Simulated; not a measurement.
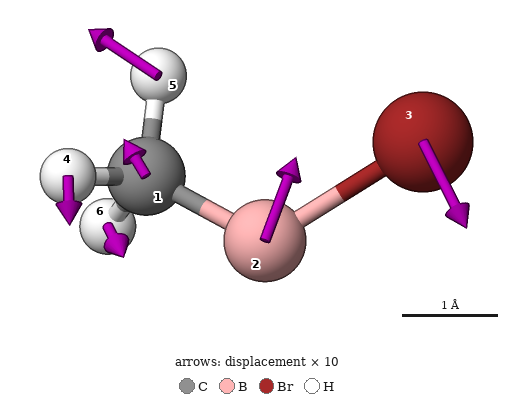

A relaxation of CH3BBr (multiplicity 2) (coarse preliminary run). The starting structure is drawn; purple arrows show the displacements, magnified 10 times. The two geometries are superimposed by the best rigid fit.

A ball-and-stick model, seen at a tilt.

The start comes from a force field.

Computed with UKS PBE-D4/def2-SVP. (force threshold 0.03 eV/Å; at most 200 steps)

**What happened in the run?**

The atom that moves furthest after the best rigid fit is Br3 (0.11 Å). Largest moves by element: Br 0.11 Å, H 0.10 Å, B 0.10 Å, C 0.05 Å. Some distances before and after: B2–Br3 1.969 → 1.900 Å, C1–B2 1.532 → 1.553 Å, C1–H6 1.131 → 1.112 Å, C1–H5 1.096 → 1.111 Å. Among the angles between lasting bonds that change: C1–B2–Br3 119.2° → 127.3°, H4–C1–H5 104.7° → 108.9°, B2–C1–H6 112.6° → 109.3°. The energy falls by 2.31 kcal/mol in 4 accepted moves (5 points after the start). The largest force component goes from 1.3 to 0.0035 eV/Å. The line search rejected the trial step at point 4 of the run, counted from 0. The run took about 20 core-seconds on a shared host.
